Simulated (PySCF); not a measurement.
**C$_{6}$H$_{6}$B$_{2}$: excited-state calculation**

The run: excited-state calculation of C$_{6}$H$_{6}$B$_{2}$, SMILES C#CB1C=CBC=C1. Method and program: TDA BHandHLYP/6-31G*, vertical, gas phase, core orbitals frozen in the response (PySCF 2.14.0).

The geometry comes from this level: GFN2-xTB. It belongs to a series of runs on one base structure; here: BHandHLYP/6-31G*; 1 states, TDA.

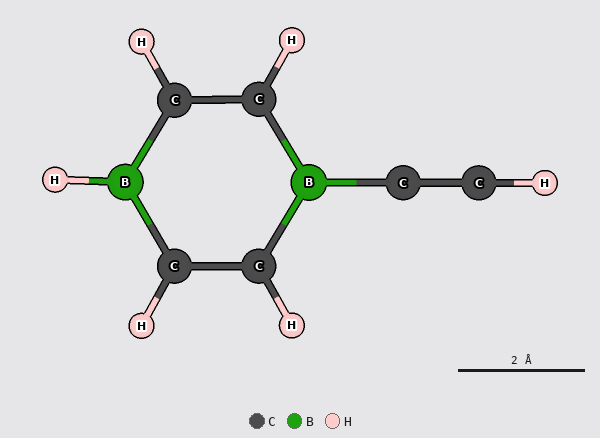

Fig. 1: The structure as given in the input (ball-and-stick view, seen on its broad side).

The input
```
{"job": {"kind": "uv", "xc": "BHandHLYP", "basis": "6-31G*", "nstates": 1, "ntriplets": 2, "tda": true}, "charge": 0, "multiplicity": 1}
C      3.478094    -0.056239     0.019761
C      2.271455    -0.037206     0.027013
B      0.767046    -0.012878     0.043519
C     -0.008224     1.339730     0.001155
C     -1.351854     1.353969    -0.080432
B     -2.158398     0.034180     0.056302
C     -1.394850    -1.308330    -0.103618
C     -0.051949    -1.338889    -0.012843
H      4.530456    -0.072267     0.016777
H      0.534146     2.281454    -0.008377
H     -1.860633     2.311798    -0.152226
H     -3.281758     0.049032     0.393760
H     -1.934532    -2.247518    -0.194030
H      0.460322    -2.297310    -0.028928
```

The first line tells a small driver script what to run in PySCF; the rest is the geometry in Å.

Command:
```bash
OMP_NUM_THREADS=1 python <driver script> task.json out
```

The program's output
```
coarse grid: 12408 points
cycle   1  E = -281.6691514797  dE =  1.329e+00  |g| = 3.845e-01  |ddm| = 3.856e+00
cycle   2  E = -281.6981728624  dE = -2.902e-02  |g| = 2.699e-01  |ddm| = 7.734e-01
cycle   3  E = -281.7146826971  dE = -1.651e-02  |g| = 1.172e-01  |ddm| = 3.499e-01
cycle   4  E = -281.7177832263  dE = -3.101e-03  |g| = 4.750e-02  |ddm| = 1.245e-01
cycle   5  E = -281.7183682089  dE = -5.850e-04  |g| = 8.143e-03  |ddm| = 5.331e-02
cycle   6  E = -281.7183861490  dE = -1.794e-05  |g| = 2.218e-03  |ddm| = 9.263e-03
cycle   7  E = -281.7183878369  dE = -1.688e-06  |g| = 7.413e-04  |ddm| = 2.742e-03
final grid: 121896 points
cycle   8  E = -281.6806913527  dE = -1.249e-05  |g| = 3.250e-03  |ddm| = 2.245e-02
cycle   9  E = -281.6806925177  dE = -1.165e-06  |g| = 2.717e-03  |ddm| = 5.810e-03
cycle  10  E = -281.6806944209  dE = -1.903e-06  |g| = 3.586e-04  |ddm| = 2.574e-03
cycle  11  E = -281.6806944502  dE = -2.928e-08  |g| = 1.640e-04  |ddm| = 4.040e-04
cycle  12  E = -281.6806944580  dE = -7.808e-09  |g| = 6.123e-05  |ddm| = 1.876e-04
cycle  13  E = -281.6806944592  dE = -1.245e-09  |g| = 2.048e-05  |ddm| = 7.376e-05
cycle  14  E = -281.6806944594  dE = -2.343e-10  |g| = 8.581e-06  |ddm| = 3.412e-05
```

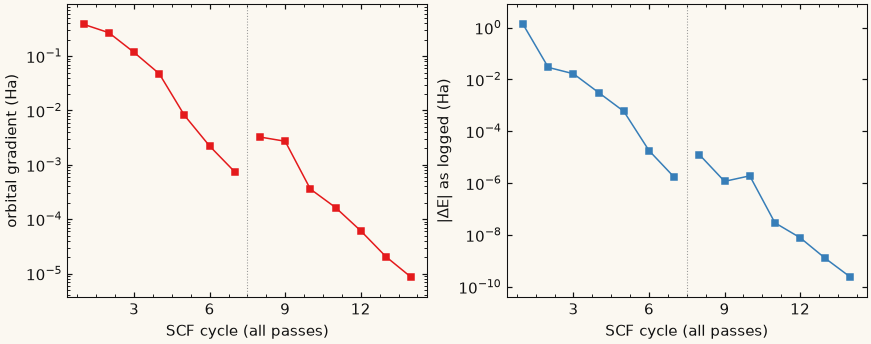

Fig. 2: Convergence of the self-consistent field: orbital gradient and size of the energy change against the SCF cycle. The dotted line marks the change from a coarse to the final integration grid. The first 7 cycles use a coarse grid, the final grid takes over at cycle 8, and the field converges after 14 cycles in all.

```
converged SCF energy = -281.6806944594

Static polarisability (au): isotropic 79.525, principal 32.439 67.321 138.814

Singlet excitations
state   eV       nm        f      main configurations
  1   3.2830    377.7   0.00002   H->L 0.88, H-1->L 0.08

Triplet excitations (Tamm-Dancoff, eV): 2.1499 3.1602
```

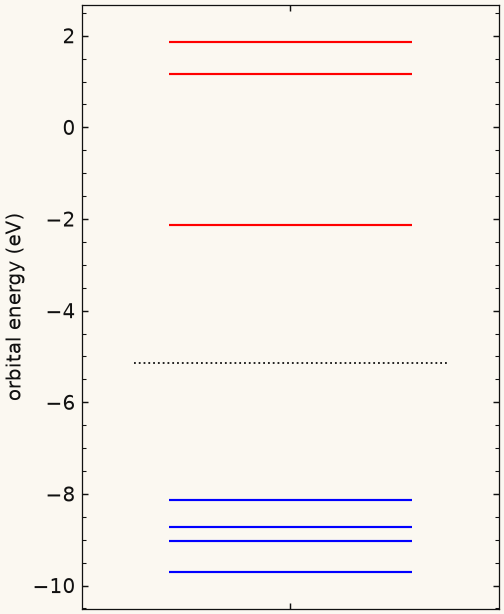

Fig. 3: Orbital energies near the frontier; the dotted line parts filled from empty levels, and levels within 0.02 eV of each other stand side by side. Highest filled −8.14 eV, lowest empty −2.13 eV, 6.01 eV apart.

Key numbers

| quantity | value |
| --- | --- |
| outcome | converged |
| total energy | −281.680694 hartree |
| HOMO | −8.14 eV |
| LUMO | −2.13 eV |
| dipole moment | 0.87 D |
| mean polarisability | 79.52 a.u. |
| lowest singlet excitation | 3.28 eV |
| hardware | 1 CPU thread, shared host |
| wall time | 10 s |
| peak memory | 0.62 GiB |

Remarks

Settings chosen away from the usual ones: BHandHLYP/6-31G*; 1 states, TDA.

Hardware used: one thread of Arm Neoverse V1. The machine was shared with other jobs.
